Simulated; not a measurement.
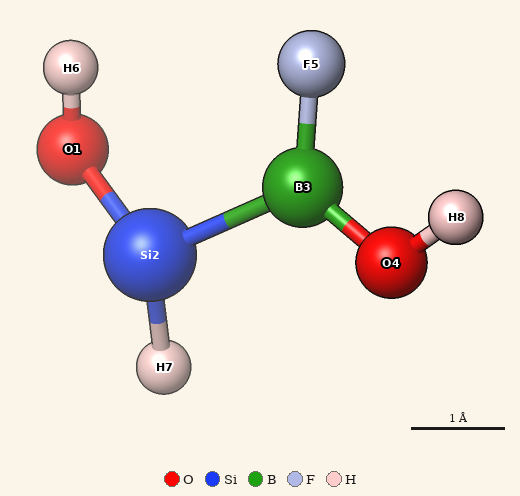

The structure as given in the input (ball-and-stick view, seen at a tilt; atoms are numbered from 1 in the order of the input). Bond lengths as drawn: B–F 1.35 Å, B–O 1.35 Å, B–Si 2.00 Å, H–O 0.97 Å, H–Si 1.49 Å and O–Si 1.68 Å.

BSiH3O2F: single-point calculation

System: BSiH3O2F, multiplicity 2.
Method: PBE/def2-SVP, UKS.

The geometry was optimised with r2SCAN/def2-SVP.

### Input file
```yaml
crystal:
  periodic: [false, false, false]
  atoms:
    - {symbol: O, position_ang: [0.771660, 0.384231, 2.027143]}
    - {symbol: Si, position_ang: [0.745095, -0.400666, 0.543709]}
    - {symbol: B, position_ang: [-0.737807, 0.210645, -0.657948]}
    - {symbol: O, position_ang: [-1.117235, -0.505351, -1.740390]}
    - {symbol: F, position_ang: [-1.286311, 1.426450, -0.450157]}
    - {symbol: H, position_ang: [0.553760, 1.324101, 1.982139]}
    - {symbol: H, position_ang: [0.850815, -1.859085, 0.829938]}
    - {symbol: H, position_ang: [-1.784878, -0.046825, -2.273435]}
basis:
  gaussian:
    orbitals: def2-SVP
magnetization:
  spin_polarized: true
  initial_magnetization: 1
hamiltonian:
  xc: {name: PBE}
```

Machine: 1 thread of Intel Xeon (Granite Rapids), 32 GiB of memory available, shared host.

Launch command:
```bash
dft run input.yaml --threads 1 --pin off --max-ram 3480MiB --events-out events.jsonl --progress --plain --runs-dir runs
```

### Output
```
Functional definition: PBE
  name "PBE"
  parameter kappa = 0.804
  parameter beta = 0.06672455060314922
  exchange = pbe_x(kappa = kappa, mu = beta*pi^2/3)
  correlation = pbe_c(beta = beta)
958 factors; their error is unknown
mean field evaluation 1: about -15386.4494 eV, gradient 5.2e1 eV
mean field evaluation 2: about -15337.7457 eV, gradient 1.2e2 eV
mean field evaluation 4: about -15395.7152 eV, gradient 9.0e0 eV
mean field evaluation 8: about -15396.0185 eV, gradient 1.2e-1 eV
mean field evaluation 16: about -15395.9616 eV, gradient 3.4e-4 eV
mean field -15395.96158332 eV, -565.7911524295 hartree, gradient 4.7e-5 eV, S^2 0.753075; 0 other end points of the search recorded, 0 dependent functions left out
reference -15395.96161645 eV, -565.7911536469 hartree; 24, 23 occupied and 65, 66 virtual orbitals, 958 factors
Total energy: -15395.96161645 eV, -565.7911536469 hartree
```

### Summary

- outcome: converged
- total energy: −565.791154 hartree
- basis functions: 89
- ⟨S²⟩: 0.753
- SCF solution under orbital rotations: stable
- wall time: 1.8 s
- peak memory: 0.14 GiB
